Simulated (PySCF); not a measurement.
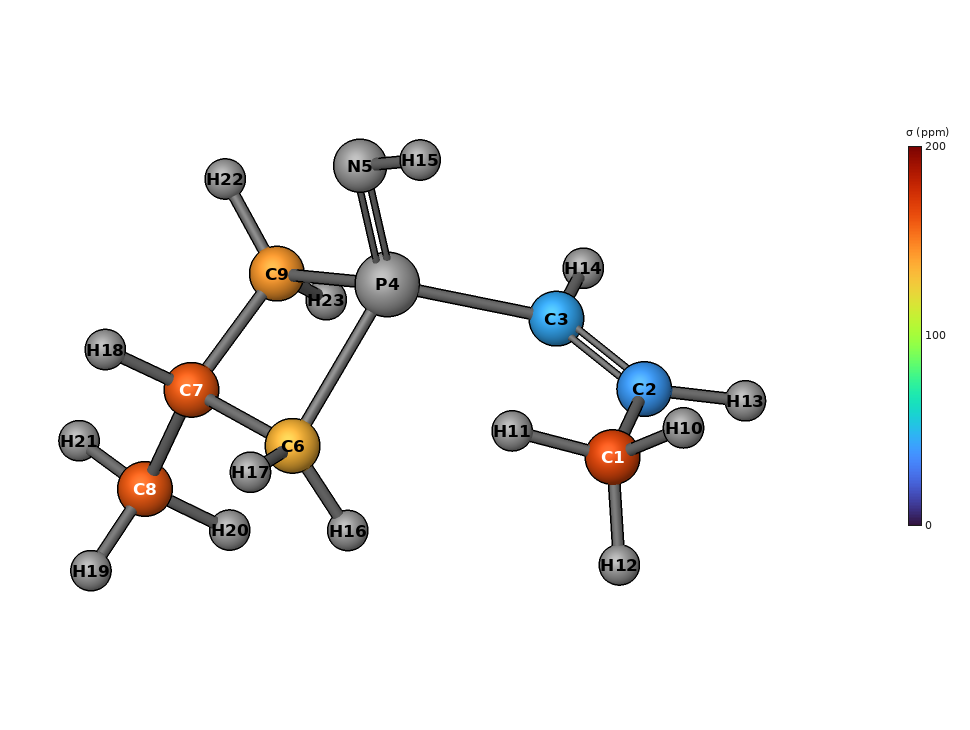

Atoms are coloured by their isotropic NMR shieldings (C only, the others grey). The computed structure is the end point of a GFN2-xTB optimisation. No frequency run is at hand to confirm it as a minimum. Method: GIAO PBE0/pcSseg-1 NMR shielding, non-relativistic, gas phase (PySCF 2.14.0).

Give the isotropic NMR shieldings of the C atoms atom by atom.

| atom | σ (ppm) |
| --- | --- |
| C1 | 165.0 |
| C2 | 41.1 |
| C3 | 45.1 |
| C6 | 134.4 |
| C7 | 159.6 |
| C8 | 160.0 |
| C9 | 142.8 |

The geometry is semi-empirical. Around P such bond lengths and angles can be off by a tenth of an ångström or more and by several degrees, and values that hang on the shape move with them.

Time and hardware: the PBE0/pcSseg-1 NMR shielding run behind this (23 atoms in its input) needed 2.3 min of wall time on one thread (processor not recorded).
